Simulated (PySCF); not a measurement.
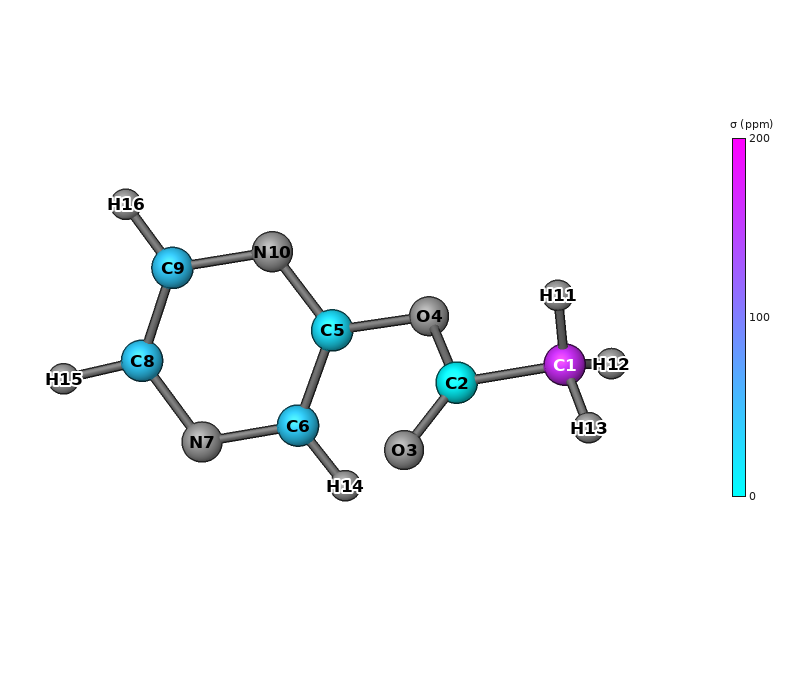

Atoms are coloured by their isotropic NMR shieldings (C only, the others grey). Geometry: a frame of a GFN2-xTB molecular-dynamics simulation, not a minimum. Level of theory: GIAO PBE0/pcSseg-1 NMR shielding, non-relativistic, gas phase (PySCF 2.14.0).

**Which C atom is the most shielded (lowest chemical shift)?**

C1 (163.4 ppm).

**Which C atom is the least shielded (highest chemical shift)?**

C2 (5.0 ppm).

**How wide is the range of C shifts?**

158.4 ppm.

Give the isotropic NMR shieldings of the C atoms atom by atom.

```csv
atom,σ (ppm)
C1,163.4
C2,5.0
C5,22.7
C6,36.6
C8,38.2
C9,39.4
```

Time and hardware: the PBE0/pcSseg-1 NMR shielding run behind this (16 atoms in its input) took 73 s of wall time on one thread (processor not recorded).
